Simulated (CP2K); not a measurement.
# Inner-shell spectrum of hexafluorobenzene, part 2 of 2

Aim: the absorption lines of gas-phase hexafluorobenzene (C K edge), atom by atom, and how they depend on functional, basis and the core-level correction.

CP2K 2026.2; core excitations of hexafluorobenzene by linear-response TDDFT with core-valence separation.

So far. Step 4 (GW2X correction, C K edge): Against PBEh(45%) in aug-cc-pVDZ, the leading line moves by +5.76 eV, to 289.92 eV. Step 5 (Another functional, C K edge): Against PBEh(45%) in aug-cc-pVDZ, the leading line moves by +3.97 eV, to 288.13 eV; the strength of C2's goes from 0.0582 to 0.0671. The next line of C2 over the strength cut lies 1.49 eV higher, against 1.12.

## 6. GW2X on another functional, C K edge

Level of this step: core excitations by linear-response TDDFT with core-valence separation, all-electron GAPW, PBEh(60%), GW2X correction of the core level (CP2K).

Changed: functional from PBEh(45%) to PBEh(60%) and GW2X switched on. The orbitals of the earlier run with this functional and basis are copied in, so most of the SCF is skipped.

run.inp

```
&GLOBAL
  PROJECT mol
  RUN_TYPE ENERGY
  PRINT_LEVEL LOW
  PREFERRED_DIAG_LIBRARY SCALAPACK
&END GLOBAL
&FORCE_EVAL
  &DFT
    BASIS_SET_FILE_NAME EMSL_BASIS_SETS
    POTENTIAL_FILE_NAME POTENTIAL
    AUTO_BASIS RI_XAS MEDIUM
    CHARGE 0
    &MGRID
      CUTOFF 300
      REL_CUTOFF 50
      NGRIDS 5
    &END MGRID
    &QS
      METHOD GAPW
    &END QS
    &POISSON
      PERIODIC NONE
      PSOLVER WAVELET
    &END POISSON
    &SCF
      SCF_GUESS RESTART
      EPS_SCF 1.0E-07
      MAX_SCF 60
    &END SCF
    &XC
      &XC_FUNCTIONAL
        &HYB_GGA_XC_PBEH
          _BETA 0.60
        &END HYB_GGA_XC_PBEH
      &END XC_FUNCTIONAL
      &HF
        FRACTION 0.6
        &MEMORY
          MAX_MEMORY 6000
        &END MEMORY
      &END HF
    &END XC
    &XAS_TDP
      &DONOR_STATES
        DEFINE_EXCITED BY_INDEX
        ATOM_LIST 2
        STATE_TYPES 1s
        N_SEARCH 12
        LOCALIZE
      &END DONOR_STATES
      TAMM_DANCOFF T
      N_EXCITED 30
      GRID C 150 200
      &KERNEL
        RI_REGION 3
        &XC_FUNCTIONAL
          &HYB_GGA_XC_PBEH
            _BETA 0.60
          &END HYB_GGA_XC_PBEH
        &END XC_FUNCTIONAL
        &EXACT_EXCHANGE
          FRACTION 0.6
        &END EXACT_EXCHANGE
      &END KERNEL
      &GW2X
      &END GW2X
    &END XAS_TDP
    &LOCALIZE
    &END LOCALIZE
  &END DFT
  &SUBSYS
    &CELL
      ABC 14 14 14
      PERIODIC NONE
    &END CELL
    &TOPOLOGY
      &CENTER_COORDINATES
      &END CENTER_COORDINATES
    &END TOPOLOGY
    &COORD
      F     2.673452    0.571479    0.131308
      C     1.362255    0.285569    0.066448
      C     0.938810   -1.040184   -0.015749
      F     1.843324   -2.036675   -0.040917
      C    -0.426774   -1.321030   -0.077244
      F    -0.850240   -2.592232   -0.139889
      C    -1.362168   -0.285549   -0.066427
      F    -2.673280   -0.571605   -0.131436
      C    -0.938848    1.040241    0.015584
      F    -1.843470    2.036641    0.041338
      C     0.426785    1.321055    0.077043
      F     0.850153    2.592289    0.139942
    &END COORD
    &KIND F
      BASIS_SET aug-cc-pVDZ
      POTENTIAL ALL
    &END KIND
    &KIND C
      BASIS_SET aug-cc-pVDZ
      POTENTIAL ALL
    &END KIND
  &END SUBSYS
&END FORCE_EVAL
```

Run with:

```console
> OMP_NUM_THREADS=4 cp2k.psmp -i run.inp -o run.out
```

Numbers of over 12 decimals in the logs are rounded to 6 here.

What it wrote:

```text
 [... SCF ...]
 Total energy:                                              -826.932553
 [...]
  # Start of calculations for donor state of type 1s for atom   2 of kind C
    The following localized MO(s) have been associated with the donor state(s)
    based on the overlap with the components of a minimal STO basis:
                                             Spin   MO index     overlap(sum)
                                                1         11          0.99100
[...]
4                        0.000004
      Final GW2X shift for this donor MO (eV):   0.353451
    Calculations done:
    First singlet XAS excitation energy (eV):                288.485911
    Ionization potentials for XPS (GW2X):                    296.131624
  !===========================================================================!
  !     End of TDDFPT driven X-rays absorption spectroscopy calculations      !
  !===========================================================================!
 ENERGY| Total FORCE_EVAL ( QS ) energy [hartree]           -823.838431
```

The job ended after 34 s (4 threads of Arm Neoverse V1, shared host; peak memory 4.6 GiB).

The closing ENERGY line (-823.838 Ha) differs from the SCF total energy (-826.933 Ha); it is printed after the GW2X step and isn't used here.

Against PBEh(45%) in aug-cc-pVDZ, the leading line moves by +4.33 eV, to 288.49 eV. The next line of C2 over the strength cut lies 1.48 eV higher, against 1.12.

```csv
atom,GW2X shift (eV),core ionisation energy (eV),leading line (eV),term value (eV)
C2,0.35,296.13,288.49,7.64
```

## 7. Another basis, C K edge

Changed: basis from aug-cc-pVDZ to 6-31G*.

run.inp

```
&GLOBAL
  PROJECT mol
  RUN_TYPE ENERGY
  PRINT_LEVEL LOW
  PREFERRED_DIAG_LIBRARY SCALAPACK
&END GLOBAL
&FORCE_EVAL
  &DFT
    BASIS_SET_FILE_NAME EMSL_BASIS_SETS
    POTENTIAL_FILE_NAME POTENTIAL
    AUTO_BASIS RI_XAS MEDIUM
    CHARGE 0
    &MGRID
      CUTOFF 300
      REL_CUTOFF 50
      NGRIDS 5
    &END MGRID
    &QS
      METHOD GAPW
    &END QS
    &POISSON
      PERIODIC NONE
      PSOLVER WAVELET
    &END POISSON
    &SCF
      SCF_GUESS ATOMIC
      EPS_SCF 1.0E-07
      MAX_SCF 60
    &END SCF
    &XC
      &XC_FUNCTIONAL
        &HYB_GGA_XC_PBEH
          _BETA 0.45
        &END HYB_GGA_XC_PBEH
      &END XC_FUNCTIONAL
      &HF
        FRACTION 0.45
        &MEMORY
          MAX_MEMORY 6000
        &END MEMORY
      &END HF
    &END XC
    &XAS_TDP
      &DONOR_STATES
        DEFINE_EXCITED BY_INDEX
        ATOM_LIST 2
        STATE_TYPES 1s
        N_SEARCH 12
        LOCALIZE
      &END DONOR_STATES
      TAMM_DANCOFF T
      N_EXCITED 30
      GRID C 150 200
      &KERNEL
        RI_REGION 3
        &XC_FUNCTIONAL
          &HYB_GGA_XC_PBEH
            _BETA 0.45
          &END HYB_GGA_XC_PBEH
        &END XC_FUNCTIONAL
        &EXACT_EXCHANGE
          FRACTION 0.45
        &END EXACT_EXCHANGE
      &END KERNEL
    &END XAS_TDP
    &LOCALIZE
    &END LOCALIZE
  &END DFT
  &SUBSYS
    &CELL
      ABC 14 14 14
      PERIODIC NONE
    &END CELL
    &TOPOLOGY
      &CENTER_COORDINATES
      &END CENTER_COORDINATES
    &END TOPOLOGY
    &COORD
      F     2.673452    0.571479    0.131308
      C     1.362255    0.285569    0.066448
      C     0.938810   -1.040184   -0.015749
      F     1.843324   -2.036675   -0.040917
      C    -0.426774   -1.321030   -0.077244
      F    -0.850240   -2.592232   -0.139889
      C    -1.362168   -0.285549   -0.066427
      F    -2.673280   -0.571605   -0.131436
      C    -0.938848    1.040241    0.015584
      F    -1.843470    2.036641    0.041338
      C     0.426785    1.321055    0.077043
      F     0.850153    2.592289    0.139942
    &END COORD
    &KIND F
      BASIS_SET 6-31G*
      POTENTIAL ALL
    &END KIND
    &KIND C
      BASIS_SET 6-31G*
      POTENTIAL ALL
    &END KIND
  &END SUBSYS
&END FORCE_EVAL
```

What it wrote:

```text
 [... SCF ...]
 Total energy:                                              -826.795991
 [...]
  # Start of calculations for donor state of type 1s for atom   2 of kind C
    The following localized MO(s) have been associated with the donor state(s)
    based on the overlap with the components of a minimal STO basis:
                                             Spin   MO index     overlap(sum)
                                                1          9          0.99813
    The next best overlap for spin 1 is 0.00000 for MO with index    1
    Mulliken population analysis retricted to the associated MO(s) yields:
                                                  Spin  MO index     charge
                                                     1         9      0.999
    Calculations done:
    First singlet XAS excitation energy (eV):                284.117020
  !===========================================================================!
  !     End of TDDFPT driven X-rays absorption spectroscopy calculations      !
  !===========================================================================!
 ENERGY| Total FORCE_EVAL ( QS ) energy [hartree]           -826.795991
```

Elapsed: 36 s, on 4 threads; peak memory 2 GiB; 80 s of CPU time.

Against PBEh(45%) in aug-cc-pVDZ, the leading line moves by -0.04 eV, to 284.12 eV. The next line of C2 over the strength cut lies 1.46 eV higher, against 1.12.

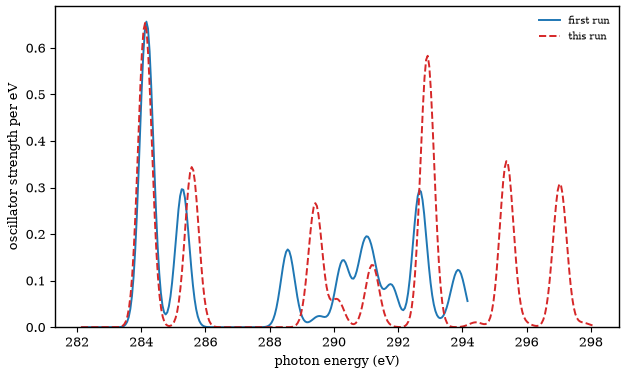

This run beside the first.

## 8. Another input, C K edge

In this try the input is made faulty on purpose, to show what that does.

run.inp

```
&GLOBAL
  PROJECT mol
  RUN_TYPE ENERGY
  PRINT_LEVEL LOW
  PREFERRED_DIAG_LIBRARY SCALAPACK
&END GLOBAL
&FORCE_EVAL
  &DFT
    BASIS_SET_FILE_NAME EMSL_BASIS_SETS
    POTENTIAL_FILE_NAME POTENTIAL
    AUTO_BASIS RI_XAS MEDIUM
    CHARGE 0
    &MGRID
      CUTOFF 300
      REL_CUTOFF 50
      NGRIDS 5
    &END MGRID
    &QS
      METHOD GAPW
    &END QS
    &POISSON
      PERIODIC NONE
      PSOLVER WAVELET
    &END POISSON
    &SCF
      SCF_GUESS ATOMIC
      EPS_SCF 1.0E-07
      MAX_SCF 60
    &END SCF
    &XC
      &XC_FUNCTIONAL
        &HYB_GGA_XC_PBEH
          _BETA 0.45
        &END HYB_GGA_XC_PBEH
      &END XC_FUNCTIONAL
      &HF
        FRACTION 0.45
        &MEMORY
          MAX_MEMORY 6000
        &END MEMORY
      &END HF
    &END XC
    &XAS_TDP
      &DONOR_STATES
        DEFINE_EXCITED BY_INDEX
        ATOM_LIST 2
        STATE_TYPES 1s
        N_SEARCH 12
        LOCALIZE
      &END DONOR_STATES
      TAMM_DANCOFF T
      N_EXCITED 30
      GRID C 150 200
      &KERNEL
        RI_REGION 3
        &XC_FUNCTIONAL
          &HYB_GGA_XC_PBEH
            _BETA 0.45
          &END HYB_GGA_XC_PBEH
        &END XC_FUNCTIONAL
        &EXACT_EXCHANGE
          FRACTION 0.45
        &END EXACT_EXCHANGE
      &END KERNEL
    &END XAS_TDP
    &LOCALIZE
    &END LOCALIZE
  &END DFT
  &SUBSYS
    &CELL
      ABC 14 14 14
      PERIODIC NONE
    &END CELL
    &TOPOLOGY
      &CENTER_COORDINATES
      &END CENTER_COORDINATES
    &END TOPOLOGY
    &COORD
      F     2.673452    0.571479    0.131308
      C     1.362255    0.285569    0.066448
      C     0.938810   -1.040184   -0.015749
      F     1.843324   -2.036675   -0.040917
      C    -0.426774   -1.321030   -0.077244
      F    -0.850240   -2.592232   -0.139889
      C    -1.362168   -0.285549   -0.066427
      F    -2.673280   -0.571605   -0.131436
      C    -0.938848    1.040241    0.015584
      F    -1.843470    2.036641    0.041338
      C     0.426785    1.321055    0.077043
      F     0.850153    2.592289    0.139942
    &END COORD
    &KIND F
      BASIS_SET 3-21G*
      POTENTIAL ALL
    &END KIND
    &KIND C
      BASIS_SET 3-21G*
      POTENTIAL ALL
    &END KIND
  &END SUBSYS
&END FORCE_EVAL
```

What it wrote:

```text
 [... SCF ...]
 *** WARNING in hfx_energy_potential.F:637 :: The Kohn Sham matrix is not ***
 Total energy:                                              -822.332900
 [...]
  # Start of calculations for donor state of type 1s for atom   2 of kind C
    The following localized MO(s) have been associated with the donor state(s)
    based on the overlap with the components of a minimal STO basis:
                                             Spin   MO index     overlap(sum)
                                                1         11          0.98954
    The next best overlap for spin 1 is 0.00000 for MO with index    1
    Mulliken population analysis retricted to the associated MO(s) yields:
                                                  Spin  MO index     charge
                                                     1        11      0.990
    Calculations done:
    First singlet XAS excitation energy (eV):                282.750781
  !===========================================================================!
  !     End of TDDFPT driven X-rays absorption spectroscopy calculations      !
  !===========================================================================!
 ENERGY| Total FORCE_EVAL ( QS ) energy [hartree]           -822.332900
```

The job ended after 30 s (4 threads; peak memory 1.7 GiB).

The input has a fault: the basis is far too small. Against PBEh(45%) in aug-cc-pVDZ, the leading line moves by -1.41 eV, to 282.75 eV. The next line of C2 over the strength cut lies 1.99 eV higher, against 1.12.

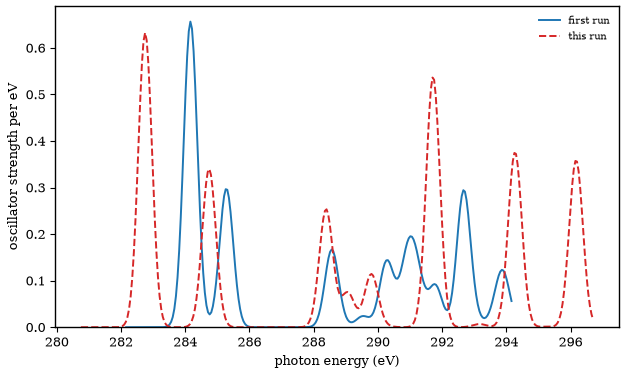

This run beside the first.

## 9. The C K edge level by level

```csv
level,exact exchange (%),C2 (eV)
PBEh(45%),45,284.16
PBEh(60%),60,288.13
PBEh(45%) + GW2X,45,289.92
PBEh(60%) + GW2X,60,288.49
```

Leading lines.

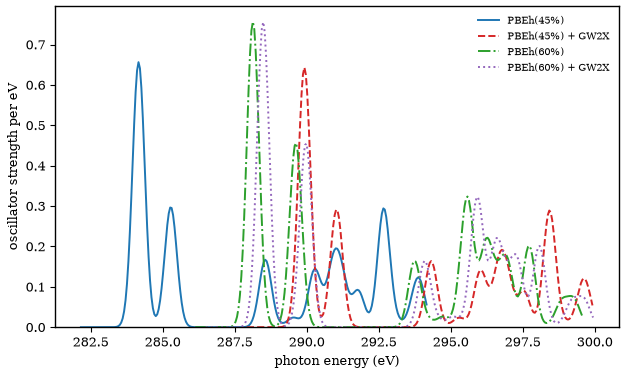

The spectrum at each level.

## 10. Results

```yaml
c_1s_ionisation_energy_pbeh_45_gw2x: C2 295.84 eV
c_k_edge_leading_lines_pbeh_45_gw2x: C2 289.92 eV
```

With GW2X the ionisation energy of C2 follows the functional less (295.84 and 296.13 eV) than the term value does (5.92 and 7.64 eV). At the C K edge the leading line of C2 moves from 284.2 eV (PBEh(45%)) to 288.1 eV (PBEh(60%)); with GW2X it lies at 289.9 eV (PBEh(45%)) and 288.5 eV (PBEh(60%)). Lines are vertical, at one geometry, with no vibrational structure. GW2X ionisation energies and lines can be off by 1 to 2 eV either way, and a good line position may hide errors that cancel. These values hold no scalar relativity, about 0.1 eV for C 1s. Rydberg lines, and the discretised continuum above threshold, depend on the basis and the box.

[Banner, clock and machine lines of the logs are left out without a mark of their own.]

[Logs are printed without paths, hosts, clocks, repeated set-up lines and the standing remarks that a program may print on its own settings, such as how far it seeks lower states.]

[Hosts, paths, dates, database ids (printed as entryN), source tags and the programs' standing remarks are cut or masked in the printed files.]
